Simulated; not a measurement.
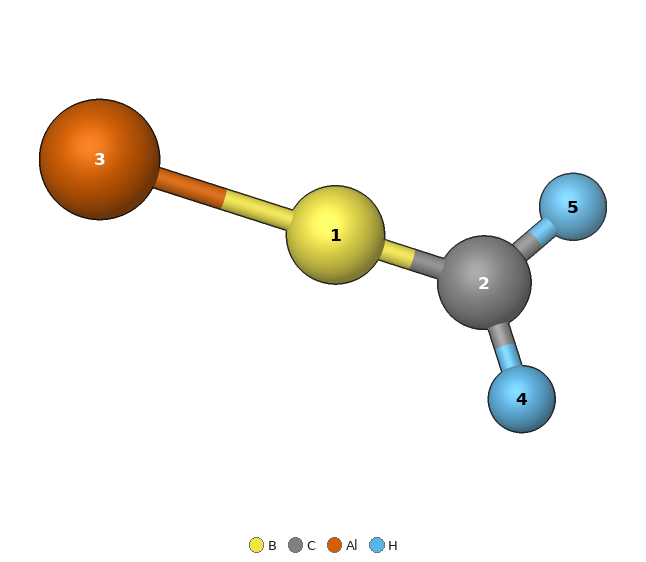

The geometry was computed by an optimisation with PBE0-D4/def2-TZVP. No frequency run is at hand to confirm it as a minimum.

What is the geometry at C2?

C2 has 3 neighbours (B1 at 1.39, H4 at 1.09, H5 at 1.09 Å); the arrangement is trigonal planar.

What is the geometry at B1?

B1 has 2 neighbours (C2 at 1.39, Al3 at 2.21 Å); the arrangement is linear.

The PBE0-D4/def2-TZVP run behind this (5 atoms in its input) took 8.5 s of wall time on 2 threads of Arm Neoverse V1. The host was shared with other jobs. The program was a development build.
